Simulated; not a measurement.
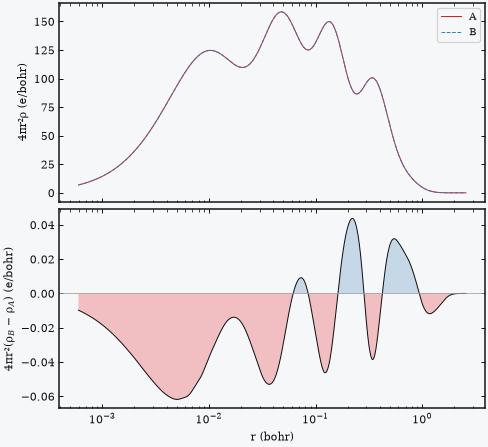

The polonium ion Po²⁰⁺ in [Kr] 4d10 4f14 5s2 5p2 (open shells shared over both j by 2j + 1) was computed by two methods: PBEsol; XLYP. Both runs are Dirac and spherical. Computed with the in-house radial solver.

The plot shows both radial densities and the radial density of run B less that of run A; on the logarithmic r axis, areas aren't charges.

A is XLYP and B is PBEsol.

Question: Where does the charge move between the methods?

Answer: B holds 0.014 electrons more than A where the difference is positive (most at r = 0.22 bohr) and as many fewer where it is negative (most at r = 0.0050 bohr), out of 64 electrons.

Timing: of two timed runs behind this, the shorter needed 0.14 s of wall time and the longer 0.15 s, on one thread (processor not recorded).
